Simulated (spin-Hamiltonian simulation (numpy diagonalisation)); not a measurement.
# EPR spectrum of an aluminium centre

This powder spectrum is simulated, not measured: a spin Hamiltonian for a spin-1/2 centre with an aluminium nucleus with chosen parameters was diagonalised for many field directions at 9.8 GHz.

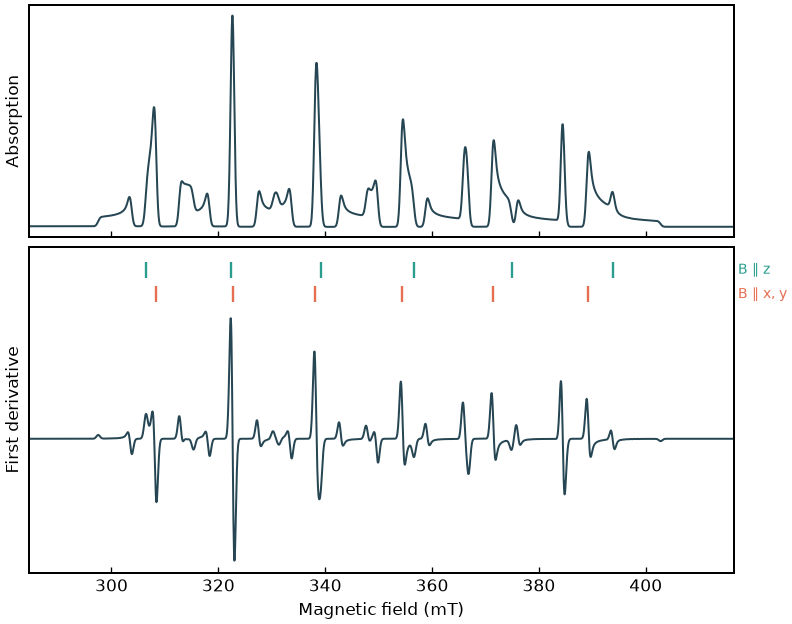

| parameter | value |
| --- | --- |
| electron spin S | 1/2 |
| g along x, y, z | 2.0022, 2.0024, 1.9943 |
| A(²⁷Al) along x, y, z (MHz) | 453, 453, 488 |
| isotopes | natural |
| neighbouring atoms | 2 × F, 169 MHz (isotropic) and a dipolar part of 40.0 MHz to ¹⁹F |
| microwave frequency (GHz) | 9.8 |
| line width, peak to peak (mT) | 0.65 |

The marks above the curve show where single crystallites absorb with the field along the named axis, the nucleus included, without the splitting by neighbouring nuclei. The ²⁷Al nucleus (spin 5/2) splits the signal into six. The widest comb belongs to crystallites whose z axis lies along the field: 306.4 to 393.9 mT in steps of 17.49 mT on average, which is |A| = 488 MHz at g = 1.994. The nuclei of neighbouring atoms divide or blur these lines further. Two equivalent ¹⁹F neighbours divide every line further into 3, 6.0 mT apart on average; the dipolar part of the coupling changes this with the direction of the field and adds shoulders.
